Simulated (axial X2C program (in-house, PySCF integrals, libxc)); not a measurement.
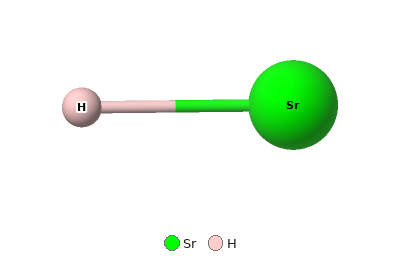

Figure 1. The molecule at the reference distance of 2.236 Å.

Relativistic diatomic calculation, with input and output: SrH

- system: SrH. The reference is closed-shell SrH⁻; the roots are the vertical energies to take an electron from it, which leaves states of SrH. The distance is the PBE0 minimum at charge −1.
- method: EOM-IP-CCSD, two-component X2C with atomic mean-field Coulomb and Gaunt terms, Sr dyall-acv3z, H dyall-av3z (cores contracted) (axial X2C program (in-house, PySCF integrals, libxc))

The input:
```
{"zs": [38, 1], "q": 0, "bas": ["dyall-acv3z", "dyall-av3z"], "r0": 2.17, "eom": "ip", "rq": -1, "thr": -2.0, "nmax": 95, "grid": [1, 0.96, 1.045, 0.92, 1.09, 1.15]}
```

The line is the task of a batch: nuclear charges, charge, bases, a first guess of the distance and further settings. This report covers the levels named above. The log is that of the reference distance 2.236 Å.

The run was one of a batch that the task file lists, launched with:
```bash
python <driver script> task.json out
```

Output:
```
two-component X2C + atomic mean field  HF
basis functions 175  fitting functions 887  grid points 5069
iter        total energy     max residual
   1      -3176.719825112     3.41e-01
   2      -3176.735867512     9.78e-03
   3      -3176.736304779     5.76e-03
   4      -3176.736374396     2.14e-03
   5      -3176.736385004     2.80e-04
   6      -3176.736386759     3.03e-04
   7      -3176.736386995     8.79e-05
   8      -3176.736387034     2.52e-05
   9      -3176.736387040     1.60e-05
  10      -3176.736387041     3.12e-06
  11      -3176.736387041     1.64e-06
converged
one-electron -4418.37642759  Coulomb 1338.38474105  exact exchange -104.40630897  xc functional 0.00000000  nuclear repulsion 8.99317264  atomic mean-field constant -1.33156418
correlated 12  virtual 244  natural virtual 94  E(MP2) -0.263765539  MP2 remainder -0.014513920
iter   CCSD correlation   residual
   1     -0.267982813   1.67e-01
   2     -0.277281907   7.45e-02
   3     -0.277935814   2.95e-02
   4     -0.277802480   1.19e-02
   5     -0.277826580   3.07e-03
   6     -0.277830756   9.62e-04
   7     -0.277832554   3.35e-04
   8     -0.277834431   1.29e-04
   9     -0.277833388   5.74e-05
  10     -0.277833216   2.72e-05
  11     -0.277833014   1.41e-05
  12     -0.277833095   9.23e-06
  13     -0.277833113   5.21e-06
(T) -0.008535439251807844  T1 0.0444  D1 0.1076  max T2 0.175
EOM-IP-CCSD roots
2*Omega      energy/Eh   energy/eV  one-particle weight
    1       0.03584452      0.9754      0.936
    1       0.11343812      3.0868      0.000
    1       0.12560632      3.4179      0.012
    1       0.15470558      4.2098      0.822
    3       0.11462669      3.1192      0.000
    3       0.14986897      4.0781      0.000
    3       0.17009541      4.6285      0.000
    5       0.14997288      4.0810      0.000
```

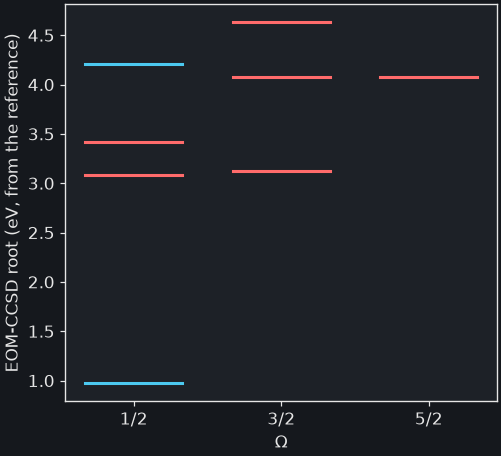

Figure 2. EOM-CCSD roots by Ω at 2.24 Å; roots whose one-particle weight is under 0.8 have the second colour. The lowest has Ω = 1/2 and lies at 0.975 eV, with one-particle weight 0.94. 6 of the 8 roots are less well described at this level.

Summary:

```tsv
quantity	value
outcome	converged
HF energy of the reference SrH⁻	−3176.73639 hartree
MP2 energy of the reference SrH⁻	−3177.00015 hartree
CCSD energy of the reference SrH⁻ (with the MP2 share of the virtual spinors left out of the coupled-cluster step)	−3177.02873 hartree
CCSD(T) energy of the reference SrH⁻	−3177.03727 hartree
T1 diagnostic (spinor form; for a closed shell √2 times the usual value)	0.044
hardware	1 thread of Arm Neoverse V1, 24 GiB of memory available, shared host
wall time	6.8 s
peak memory	0.76 GiB
```
